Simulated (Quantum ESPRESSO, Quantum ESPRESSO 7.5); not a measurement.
## 2H-VSe2, 1 layer: parallel layout and speed

Wanted: time, iterations and memory of 2H-VSe2, 1 layer by layout of ranks, pools and threads.

Main program and level: Quantum ESPRESSO 7.5; plane-wave DFT, PBE, GBRV ultrasoft pseudopotentials.

## Step 1: Starting point

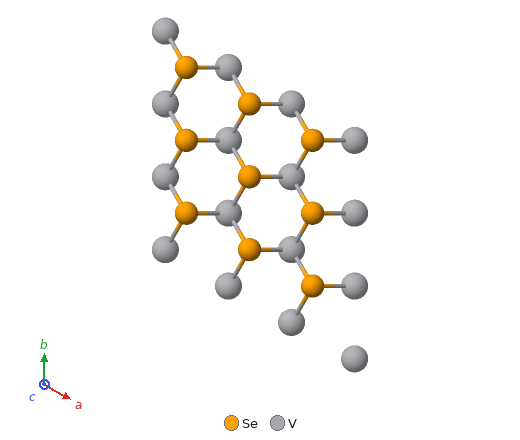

Start, viewed from above; selenium orange, vanadium grey. 3×3×1 cells are drawn. Bonds to atoms that aren't drawn are left out. Some periodic images of atoms are drawn too.

The cell holds 3 atoms: 2 Se and 1 V. Its edges and angles: a = 3.330 Å, b = 3.330 Å, c = 20.492 Å, α = 90.0°, β = 90.0°, γ = 120.0°. It derives from VSe2. Vacuum lies along c.

## Step 2: SCF with pw.x: 4 ranks, 4 pools, 1 thread a rank

The first run is the reference of the series.

File c0.in:

```
&control
  prefix = 'c0'
  outdir = './out'
  pseudo_dir = './pseudo'
  calculation = 'scf'
  tprnfor = .true.
/
&system
  ibrav = 0
  nat = 3
  ntyp = 2
  ecutwfc = 40
  ecutrho = 200
  occupations = 'smearing'
  smearing = 'fd'
  degauss = 0.004
  assume_isolated = 'esm'
  esm_bc = 'bc1'
  nspin = 2
  starting_magnetization(2) = 0.17
/
&electrons
  conv_thr = 1e-07
  mixing_beta = 0.4
  electron_maxstep = 120
  mixing_mode = 'local-TF'
/
ATOMIC_SPECIES
  Se  78.9710  se_pbe_v1.uspp.F.UPF
  V   50.9415  v_pbe_v1.4.uspp.F.UPF
CELL_PARAMETERS angstrom
  3.33000000000000 0.00000000000000 0.00000000000000
  -1.66500000000000 2.88386459460218 0.00000000000000
  0.00000000000000 0.00000000000000 20.49176688798093
ATOMIC_POSITIONS crystal
  Se  0.333333333333 0.666666666667 -0.085199263369
  V   0.000000000000 0.000000000000 0.000000000000
  Se  0.333333333333 0.666666666667 0.085199263369
K_POINTS automatic
  12 12 1 0 0 0
```

Started as:

```bash
$ OMP_NUM_THREADS=1 mpirun -n 4 pw.x -nk 4 -in c0.in > c0.out
```

The program printed:

```text
Program PWSCF v.7.5 starts
[citation notice left out]

     Parallel version (MPI & OpenMP), running on       4 processor cores
     Number of MPI processes:                 4
     Threads/MPI process:                     1

     MPI processes distributed on     1 nodes
[...]
Current dimensions of program PWSCF are:
     Max number of different atomic species (ntypx) = 10
     Max number of k-points (npk) =  40000
     Max angular momentum in pseudopotentials (lmaxx) =  4
     Message from routine setup:
     using ibrav=0 with symmetry is DISCOURAGED, use correct ibrav instead

     K-points division:     npool     =       4
     Subspace diagonalization in iterative solution of the eigenvalue problem:
     a serial algorithm will be used

     G-vector sticks info
     --------------------
     sticks:   dense  smooth     PW     G-vecs:    dense   smooth      PW
     Sum         547     433    127                63385    45371    7569

     Using Slab Decomposition

     bravais-lattice index     =            0
     lattice parameter (alat)  =       6.2928  a.u.
     unit-cell volume          =    1327.9909 (a.u.)^3
     number of atoms/cell      =            3
     number of atomic types    =            2
     number of electrons       =        25.00
     number of Kohn-Sham states=           17
     kinetic-energy cutoff     =      40.0000  Ry
     charge density cutoff     =     200.0000  Ry
     scf convergence threshold =      1.0E-07
     mixing beta               =       0.4000
     number of iterations used =            8  local-TF  mixing
     Exchange-correlation=  SLA  PW   PBX  PBC
                           (   1   4   3   4   0   0   0)

     Effective Screening Medium Method
     =================================
     Boundary Conditions: Vacuum-Slab-Vacuum
     total charge in unit cell        =   0.0000
     grid points for fit at edges     =        4

     celldm(1)=   6.292788  celldm(2)=   0.000000  celldm(3)=   0.000000
     celldm(4)=   0.000000  celldm(5)=   0.000000  celldm(6)=   0.000000

     crystal axes: (cart. coord. in units of alat)
               a(1) = (   1.000000   0.000000   0.000000 )
               a(2) = (  -0.500000   0.866025   0.000000 )
               a(3) = (   0.000000   0.000000   6.153684 )

     reciprocal axes: (cart. coord. in units 2 pi/alat)
               b(1) = (  1.000000  0.577350 -0.000000 )
               b(2) = (  0.000000  1.154701  0.000000 )
               b(3) = (  0.000000 -0.000000  0.162504 )

     PseudoPot. # 1 for Se read from file:
     ./pseudo/se_pbe_v1.uspp.F.UPF
     Pseudo is Ultrasoft + core correction, Zval =  6.0
     Generated by new atomic code, or converted to UPF format
     Using radial grid of  877 points,  6 beta functions with:
                l(1) =   0
                l(2) =   0
                l(3) =   1
                l(4) =   1
                l(5) =   2
                l(6) =   2
     Q(r) pseudized with  8 coefficients,  rinner =    1.300   1.300   1.300
                                                       1.300   1.300

     PseudoPot. # 2 for V  read from file:
     ./pseudo/v_pbe_v1.4.uspp.F.UPF
     Pseudo is Ultrasoft + core correction, Zval = 13.0
     Generated by new atomic code, or converted to UPF format
     Using radial grid of  853 points,  6 beta functions with:
                l(1) =   0
                l(2) =   0
                l(3) =   1
                l(4) =   1
                l(5) =   2
                l(6) =   2
     Q(r) pseudized with  8 coefficients,  rinner =    1.100   1.100   1.100
                                                       1.100   1.100

     atomic species   valence    mass     pseudopotential
     Se                6.00    78.97100     Se( 1.00)
     V                13.00    50.94150     V ( 1.00)

     Starting magnetic structure
     atomic species   magnetization
     Se              0.000
     V               0.170

     12 Sym. Ops. (no inversion) found

   Cartesian axes

     site n.     atom                  positions (alat units)
         1        Se     tau(   1) = (  -0.0000000   0.5773503  -0.5242893  )
         2        V      tau(   2) = (   0.0000000   0.0000000   0.0000000  )
         3        Se     tau(   3) = (  -0.0000000   0.5773503   0.5242893  )

     number of k points=    19  Fermi-Dirac smearing, width (Ry)=  0.0040
                       cart. coord. in units 2pi/alat
        k(    1) = (   0.0000000   0.0000000   0.0000000), wk =   0.0069444
        k(    2) = (   0.0000000   0.0962250   0.0000000), wk =   0.0416667
        k(    3) = (   0.0000000   0.1924501   0.0000000), wk =   0.0416667
        k(    4) = (   0.0000000   0.2886751   0.0000000), wk =   0.0416667
        k(    5) = (   0.0000000   0.3849002   0.0000000), wk =   0.0416667
        k(    6) = (   0.0000000   0.4811252   0.0000000), wk =   0.0416667
        k(    7) = (   0.0000000  -0.5773503   0.0000000), wk =   0.0208333
        k(    8) = (   0.0833333   0.1443376   0.0000000), wk =   0.0416667
        k(    9) = (   0.0833333   0.2405626   0.0000000), wk =   0.0833333
        k(   10) = (   0.0833333   0.3367877   0.0000000), wk =   0.0833333
[...]
k(   19) = (   0.3333333   0.5773503   0.0000000), wk =   0.0138889

     Dense  grid:    63385 G-vectors     FFT dimensions: (  30,  30, 180)

     Smooth grid:    45371 G-vectors     FFT dimensions: (  25,  25, 160)

     Estimated max dynamical RAM per process >     135.08 MB

     Estimated total dynamical RAM >     447.48 MB
     Generating pointlists ...
     new r_m :   0.3217 (alat units)  2.0244 (a.u.) for type    1
     new r_m :   0.3217 (alat units)  2.0244 (a.u.) for type    2

     Initial potential from superposition of free atoms

     starting charge      24.9986, renormalised to      25.0000

     negative rho (up, down):  1.156E-03 8.381E-04
     Starting wfcs are   18 randomized atomic wfcs

     total cpu time spent up to now is        1.0 secs

     per-process dynamical memory:    68.3 Mb

     Self-consistent Calculation

     iteration #  1     ecut=    40.00 Ry     beta= 0.40
     Davidson diagonalization with overlap
     ethr =  1.00E-02,  avg # of iterations =  1.8

     Threshold (ethr) on eigenvalues was too large:
     Diagonalizing with lowered threshold

     Davidson diagonalization with overlap
     ethr =  1.75E-04,  avg # of iterations =  7.9

     negative rho (up, down):  8.189E-04 1.093E-03

     total cpu time spent up to now is        4.8 secs

[...]
iteration #  6     ecut=    40.00 Ry     beta= 0.40
[...]
negative rho (up, down):  6.143E-04 1.458E-03

[...]
total energy              =    -232.41827140 Ry
     estimated scf accuracy    <       0.00166062 Ry

     total magnetization       =     0.99 Bohr mag/cell
     absolute magnetization    =     1.49 Bohr mag/cell

     iteration #  7     ecut=    40.00 Ry     beta= 0.40
[...]
negative rho (up, down):  5.129E-04 1.565E-03

[...]
total energy              =    -232.41838850 Ry
     estimated scf accuracy    <       0.00121458 Ry

     total magnetization       =     0.99 Bohr mag/cell
     absolute magnetization    =     1.47 Bohr mag/cell

     iteration #  8     ecut=    40.00 Ry     beta= 0.40
[...]
negative rho (up, down):  1.280E-03 2.347E-03

[...]
total energy              =    -232.41856641 Ry
     estimated scf accuracy    <       0.00054641 Ry

     total magnetization       =     0.99 Bohr mag/cell
     absolute magnetization    =     1.49 Bohr mag/cell

     iteration #  9     ecut=    40.00 Ry     beta= 0.40
[...]
negative rho (up, down):  5.745E-04 1.586E-03

[...]
total energy              =    -232.41834440 Ry
     estimated scf accuracy    <       0.00043069 Ry

     total magnetization       =     0.99 Bohr mag/cell
     absolute magnetization    =     1.47 Bohr mag/cell

     iteration # 10     ecut=    40.00 Ry     beta= 0.40
[...]
negative rho (up, down):  1.713E-03 2.711E-03

[...]
total energy              =    -232.41807685 Ry
     estimated scf accuracy    <       0.00011444 Ry

     total magnetization       =     0.99 Bohr mag/cell
     absolute magnetization    =     1.49 Bohr mag/cell

     iteration # 11     ecut=    40.00 Ry     beta= 0.40
[...]
negative rho (up, down):  1.263E-03 2.267E-03

[...]
total energy              =    -232.41798335 Ry
     estimated scf accuracy    <       0.00021223 Ry

     total magnetization       =     0.99 Bohr mag/cell
     absolute magnetization    =     1.50 Bohr mag/cell

     iteration # 12     ecut=    40.00 Ry     beta= 0.40
[...]
negative rho (up, down):  8.413E-04 1.839E-03

[...]
total energy              =    -232.41766288 Ry
     estimated scf accuracy    <       0.00008144 Ry

     total magnetization       =     0.99 Bohr mag/cell
     absolute magnetization    =     1.49 Bohr mag/cell

     iteration # 13     ecut=    40.00 Ry     beta= 0.40
[...]
negative rho (up, down):  8.287E-04 1.830E-03

[...]
total energy              =    -232.41769117 Ry
     estimated scf accuracy    <       0.00000741 Ry

     total magnetization       =     0.99 Bohr mag/cell
     absolute magnetization    =     1.49 Bohr mag/cell

     iteration # 14     ecut=    40.00 Ry     beta= 0.40
[...]
negative rho (up, down):  7.713E-04 1.780E-03

[...]
total energy              =    -232.41767550 Ry
     estimated scf accuracy    <       0.00000572 Ry

     total magnetization       =     0.99 Bohr mag/cell
     absolute magnetization    =     1.49 Bohr mag/cell

     iteration # 15     ecut=    40.00 Ry     beta= 0.40
[...]
negative rho (up, down):  7.252E-04 1.746E-03

[...]
total energy              =    -232.41759498 Ry
     estimated scf accuracy    <       0.00000115 Ry

     total magnetization       =     0.99 Bohr mag/cell
     absolute magnetization    =     1.49 Bohr mag/cell

     iteration # 16     ecut=    40.00 Ry     beta= 0.40
[...]
negative rho (up, down):  7.279E-04 1.744E-03

[...]
total energy              =    -232.41760673 Ry
     estimated scf accuracy    <       0.00000355 Ry

     total magnetization       =     0.99 Bohr mag/cell
     absolute magnetization    =     1.49 Bohr mag/cell

     iteration # 17     ecut=    40.00 Ry     beta= 0.40
[...]
negative rho (up, down):  7.300E-04 1.746E-03

[...]
total energy              =    -232.41760936 Ry
     estimated scf accuracy    <       0.00000043 Ry

     total magnetization       =     0.99 Bohr mag/cell
     absolute magnetization    =     1.49 Bohr mag/cell

     iteration # 18     ecut=    40.00 Ry     beta= 0.40
[...]
negative rho (up, down):  7.370E-04 1.755E-03

     Magnetic moment per site  (integrated on atomic sphere of radius R)
     atom   1 (R=0.322)  charge=  3.9374  magn= -0.0911
     atom   2 (R=0.322)  charge= 11.0609  magn=  1.0230
     atom   3 (R=0.322)  charge=  3.9374  magn= -0.0911

[...]
End of self-consistent calculation

 ------ SPIN UP ------------

          k = 0.0000 0.0000 0.0000 (  5705 PWs)   bands (ev):

   -70.2269 -44.0483 -44.0483 -43.9841 -19.0282 -18.3596 -10.2407  -7.2282
    -6.6005  -6.6005  -5.8173  -5.8173  -5.7365  -2.8705  -2.8705  -2.8471
    -2.8471

          k = 0.0000 0.0962 0.0000 (  5677 PWs)   bands (ev):

   -70.2264 -44.0536 -44.0496 -43.9832 -18.9429 -18.2913 -10.1369  -7.2622
    -6.8205  -6.5462  -5.9250  -5.8931  -5.7466  -3.3156  -3.2146  -3.0126
    -2.8115

          k = 0.0000 0.1925 0.0000 (  5717 PWs)   bands (ev):

   -70.2250 -44.0679 -44.0531 -43.9806 -18.6971 -18.0949  -9.8417  -7.4621
    -7.3993  -6.3936  -6.2565  -6.1939  -5.8163  -3.9812  -3.6826  -3.3630
    -2.7367

          k = 0.0000 0.2887 0.0000 (  5681 PWs)   bands (ev):

   -70.2232 -44.0874 -44.0578 -43.9771 -18.3242 -17.7987  -9.4136  -8.4004
    -7.8639  -6.7391  -6.5164  -6.1749  -5.9871  -4.3140  -3.7738  -3.6666
    -2.6719

          k = 0.0000 0.3849 0.0000 (  5675 PWs)   bands (ev):

   -70.2213 -44.1068 -44.0625 -43.9736 -17.8924 -17.4601  -9.4346  -8.9097
    -8.6924  -6.9104  -6.8019  -6.1376  -5.9431  -4.3536  -4.1289  -3.3498
    -2.6357

          k = 0.0000 0.4811 0.0000 (  5679 PWs)   bands (ev):

   -70.2200 -44.1209 -44.0659 -43.9711 -17.5215 -17.1749 -10.1790  -9.3879
    -8.5923  -6.9932  -6.9433  -6.1367  -5.7643  -4.3613  -4.2929  -3.0033
    -2.6217

[...]
the Fermi energy is    -5.2884 ev

!    total energy              =    -232.41759917 Ry
     estimated scf accuracy    <       0.00000005 Ry
     smearing contrib. (-TS)   =      -0.00020663 Ry
     internal energy E=F+TS    =    -232.41739253 Ry

     The total energy is F=E-TS. E is the sum of the following terms:
     one-electron contribution =     579.82147863 Ry
     hartree contribution      =    -293.24221311 Ry
     xc contribution           =     -78.90716626 Ry
     ewald contribution        =    -440.08949179 Ry

     total magnetization       =     0.99 Bohr mag/cell
     absolute magnetization    =     1.49 Bohr mag/cell

     convergence has been achieved in  18 iterations

     negative rho (up, down):  7.370E-04 1.755E-03

     Forces acting on atoms (cartesian axes, Ry/au):

     atom    1 type  1   force =    -0.00000000   -0.00000000    0.06444536
     atom    2 type  2   force =     0.00000000   -0.00000000    0.00000000
     atom    3 type  1   force =     0.00000000    0.00000000   -0.06444536

     Total force =     0.091139     Total SCF correction =     0.000297

[...]
=------------------------------------------------------------------------------=
   JOB DONE.
=------------------------------------------------------------------------------=
[...]
```

It took 37 s on 4 MPI ranks of Arm Neoverse V2, shared host; peak memory 0.63 GiB; 2.5 min of CPU time.

Numbers from this step:

* free energy: -3162.2025 eV
* energy at zero smearing: -3162.2011 eV
* Fermi energy: -5.288 eV
* magnetization: 0.99 μB
* absolute magnetization: 1.49 μB
* site moments: -0.0911, 1.023, -0.0911 μB
* vacuum line at the lower end of the cell, over the Fermi level: 5.288 eV
* vacuum line at the upper end of the cell, over the Fermi level: 5.288 eV

Electrostatic potential energy of an electron; zero at the Fermi level. Potential energy, planar mean against z:

```csv
z (Å),"potential energy, planar mean (eV)"
-10,5.29
-8,5.29
-6,5.29
-4,5.23
-2,-12.4
0,-13.7
2,-12.4
4,5.23
6,5.29
8,5.29
10,5.29
```

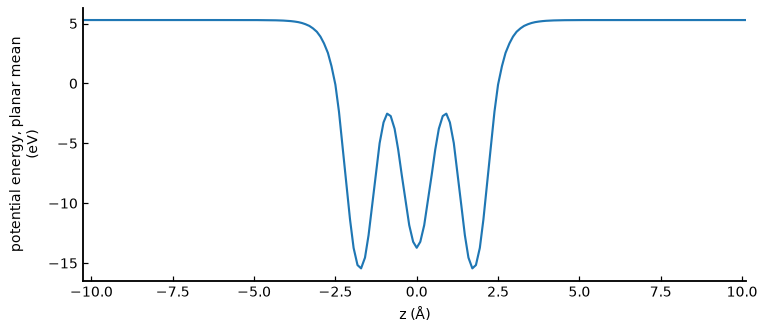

Potential energy, planar mean against z.

The program's own clock; routines nest. Time by routine:

```csv
routine,wall time (s),calls
PWSCF,36.37,1
electrons,34.93,1
c_bands,22,19
cegterg,19.84,190
h_psi,14.35,1054
fftw,11.74,23984
vloc_psi,11.5,1054
sum_band,5.55,19
mix_rho,3.38,19
newd,2.06,19
v_of_rho,1.98,19
calbec,1.84,1284
ffts,1.69,1933
add_vuspsi,1.42,1054
```

The vacuum levels are read from the outermost 0.7 Å of the cell on either side.

The run needed 18 iterations to bring the estimated error under 1e-07 Ry; the largest force on any atom, held or free, is 1.66 eV/Å, so this geometry is far from relaxed and its levels are not those of the real material. The cell keeps a moment of 1.0 μB.

Inside the slab this potential holds the local part of the pseudopotentials, which can be repulsive at the nuclei; only its value in the vacuum has a meaning of its own.

(Continued in part 2 of 4.)

[Logs are printed without paths, hosts, clocks, repeated set-up lines and the standing remarks that a program may print on its own settings, such as how far it seeks lower states.]

[Hosts, paths, dates, database ids (printed as entryN), source tags and the programs' standing remarks are cut or masked in the printed files.]

[Maps of the electrostatic potential energy from the unnamed code leave out the sawtooth potential of an applied field or a dipole correction, so their vacuum need not be flat; planar profiles and work functions include it.]
